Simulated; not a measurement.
# 33Al₂O₃–33CaO–33SiO₂ (mol %) glass: a cell of the computed structure

A 33Al₂O₃–33CaO–33SiO₂ (mol %) glass at 2.88 g/cm³. The cell comes from a melt at 4500 K, run with the pair potential of Pedone and co-workers (2006) and cooled to 300 K at 20 K/ps. After that cell and atoms were relaxed with PBE. The frame is the periodic cell; solids at its faces reach over the edge.

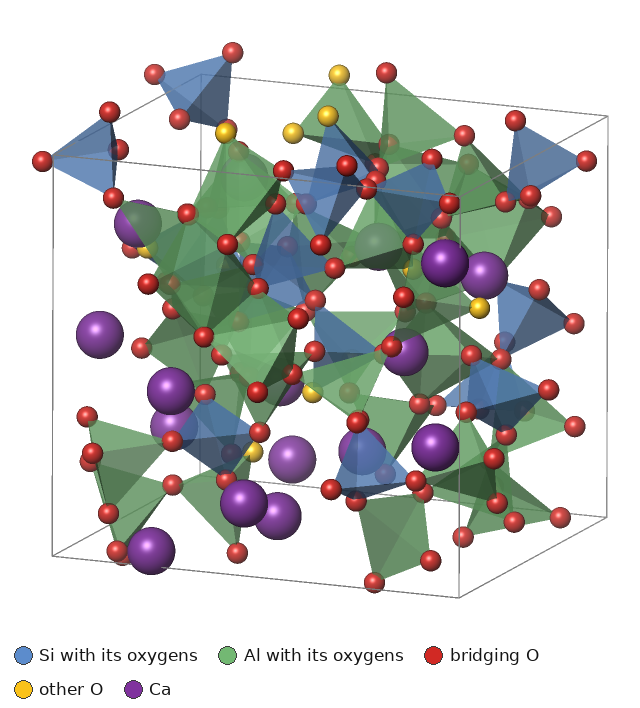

Each solid has a Si or Al atom inside and that atom's oxygens at its corners. 85 of the 96 oxygens (red) bridge: they belong to two or more such atoms. The other 11 (yellow) don't. Of the 123 pairs of neighbouring polyhedra, 114 share a corner, 8 an edge and 1 a face. From a yellow oxygen the nearest Ca is 2.2 Å away on average, from a red one 2.9 Å: Ca sits where the network is cut. Real glass of this kind has fewer aluminium atoms without exactly four oxygens; some of these come from the fast quench.

Cost of the run (cell relaxation, PBE, CaAl2SiO6, 160 atoms, k-mesh 1×1×1, cutoff 420 eV): 16 min of wall time on 4 threads of Arm Neoverse V1, shared host.
